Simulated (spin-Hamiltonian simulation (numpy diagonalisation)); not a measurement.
# Energy levels of Cu²⁺ in a magnetic field

Levels of a spin Hamiltonian for Cu²⁺ in a compressed octahedron with the field along y. Spin S = 1/2; g = 2.2674, 2.2700 and 2.0141 along x, y and z; A⊥(⁶³Cu) = −127 MHz and A∥(⁶³Cu) = 387 MHz.

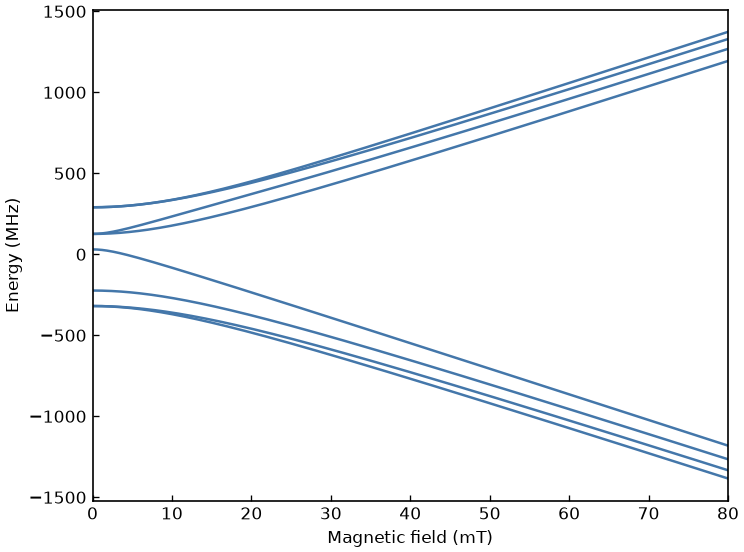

The diagram has 8 levels: 2S + 1 = 2 for the electron spin times 2I + 1 = 4 for the ⁶³Cu nucleus. At zero field they fall into five groups between 0 and 610 MHz above the lowest. The splitting comes from the hyperfine coupling alone. Towards strong fields the slopes approach ±g μ_B/2h = ±15.9 GHz/T.

Unless a measurement is named, the values are calculated.
